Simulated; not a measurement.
This input was run:

```
crystal:
  lattice:
    - [0.012874, 2.783419, 2.786145]
    - [2.749911, 0.02657, 2.772449]
    - [2.738138, 2.75795, 0.038342]
  atoms:
    - { symbol: Ag, position: [0.937862, 0.025532, 0.064101] }
    - { symbol: S, position: [0.175381, 0.211469, 0.280723] }
kpoints:
  mp_grid: { grid: [6, 6, 6], shift: [0.5, 0.5, 0.5] }
magnetization:
  spin_polarized: false
scf:
  occupations: { method: fermi_dirac }
  lower_state_search: "off"
  max_iter: 200
hamiltonian:
  pseudopotentials: { kind: paw }
  xc: pbe
basis:
  ecutwfc: 420
  fft_grid_basis: typed
output:
  forces: true
  stress: true
  eigenvalues: true
  bader: true
  populations: true
  elf: true
  write_potential: true
  volumetric_format: npy
  dos:
    e_range: [-12, 8]
    de: 0.05
    projected: { site_lists: { Ag: [Ag], S: [S] } }
checkpoint:
  read: saved_state
```

What will the density of states look like?

It is a metal. The density of states at the Fermi level is about 1.5 per eV and cell (mean within 0.25 eV), or 0.77 per atom. By projected weight, the states within 0.3 eV of the Fermi level are S 3p (70 %) and Ag 4d (25 %). Over the range shown, the centre of the Ag 4d weight lies 4.2 eV below the Fermi level, and the shell is essentially full. The tallest peak in the window is at −4.2 eV; by projected weight it is Ag 4d almost alone.

The structure was built from a prototype or by substitution, so it need not be a known phase. The atoms aren't at rest in this cell (largest force 4.6 eV/Å), so the relaxed material can differ. The cell is at 15 GPa in this functional.

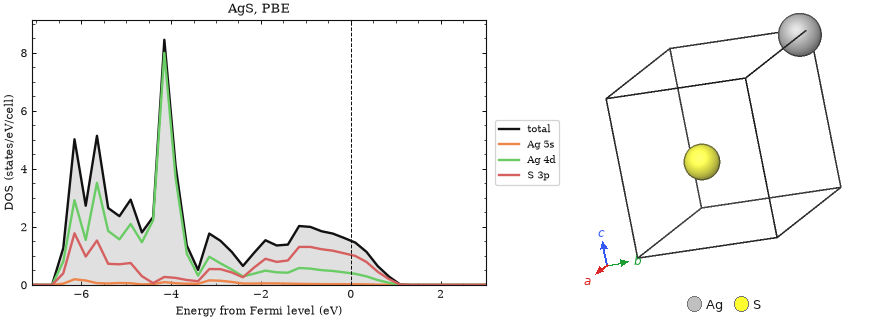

Density of states, beside the structure. Energies are counted from the Fermi level. The partial curves are projected on Löwdin-orthogonalised atomic shells.

Simulated data, not a measurement (program: the program).

Run time: the run behind this (2 atoms in its input) took 18 s (wall time) on 2 threads (processor not recorded). The program was a development build.
